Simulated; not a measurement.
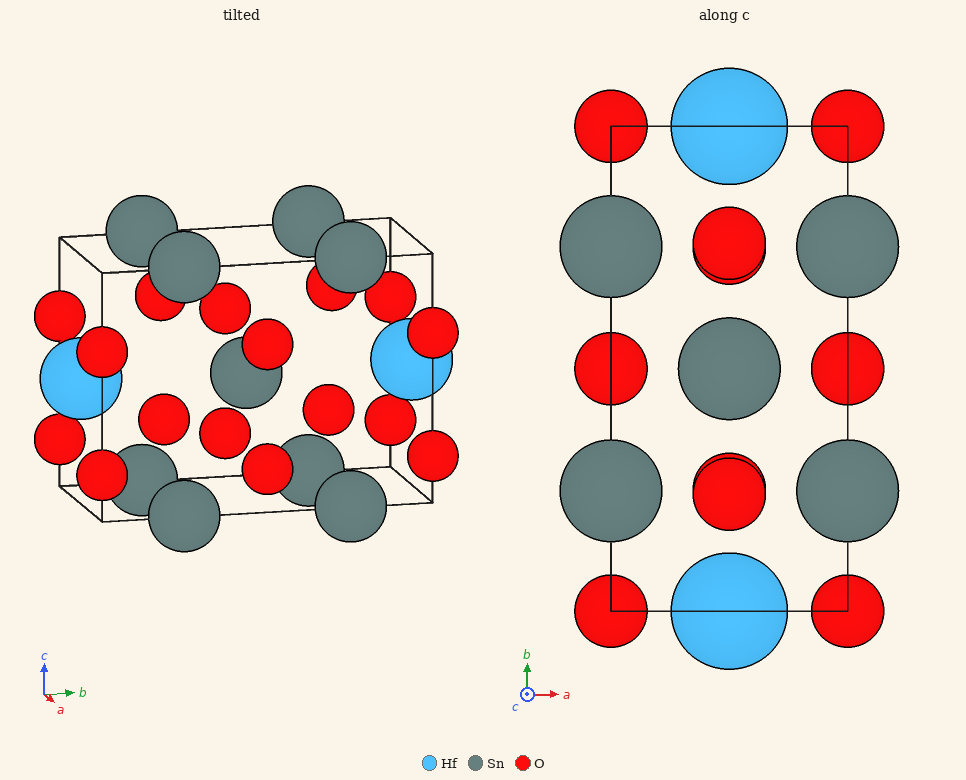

The image is a spheres-only drawing of a crystal, viewed slightly off an axis and along the c axis. Atoms at the boundary of the conventional unit cell (the box) are drawn once for each face, edge or corner they touch.

HfSn3O8, space group Pmm2 (No. 25), a = 3.517 Å, b = 7.206 Å, c = 5.382 Å, α = 90.00°, β = 90.00°, γ = 90.00°. The initial geometry was a structure type filled with these elements by a generator (whether the compound takes this form wasn't checked). Earlier steps of the study may have refined or changed the cell and positions. A calculation with the program used it as input.

This one geometry was computed with an electronic-structure code (DFT, plane waves, PAW) at five levels of theory: PBE with spin-orbit coupling, HSE06, r2SCAN, PBE0 and PBE. It was relaxed beforehand with r2SCAN.

**Which level gives the highest pressure at this volume, and what does that say about its equilibrium volume?**

Highest: PBE with spin-orbit coupling (7.5 GPa) and PBE (7.6 GPa), which points to the largest equilibrium volume. Lowest, with the smallest volume: HSE06 (-1.6 GPa) and PBE0 (-1.6 GPa). Levels within 0.5 GPa of each other can't be told apart.

**How does the band gap change with the level of theory?**

PBE: a gap of 1.80 eV, indirect; PBE with spin-orbit coupling: a gap of 1.81 eV, indirect; r2SCAN: a gap of 2.37 eV, indirect; HSE06: a gap of 3.25 eV, indirect; PBE0: a gap of 3.97 eV, indirect.

**Collect the results in a table.**

| level | cutoff (eV) | k-mesh of the run's cell | gap (eV) | pressure (GPa) |
| --- | --- | --- | --- | --- |
| PBE with spin-orbit coupling | 420 | 8×4×6 | 1.81 | 7.5 |
| HSE06 | 420 | 4×2×4 | 3.25 | -1.6 |
| r2SCAN | 500 | 8×4×6 | 2.37 | 0.0 |
| PBE0 | 420 | 4×2×4 | 3.97 | -1.6 |
| PBE | 420 | 8×4×6 | 1.80 | 7.6 |

Gaps are taken on the k-mesh, the band path or extra points of each run.

Cost: 5 timed runs behind this (inputs of 12 atoms) took 13 s to 2.1 min of wall time each (median 25 s), on one NVIDIA H100 GPU, with 2 threads of AMD EPYC 7R13 (Zen 3). Of these: r2SCAN single point, 13 s; PBE band structure, 22 s; HSE06 single point, 80 s; PBE0 single point, 2.1 min. The times give a sense of scale, and aren't a controlled comparison. The hosts were shared, and the program was a development build.
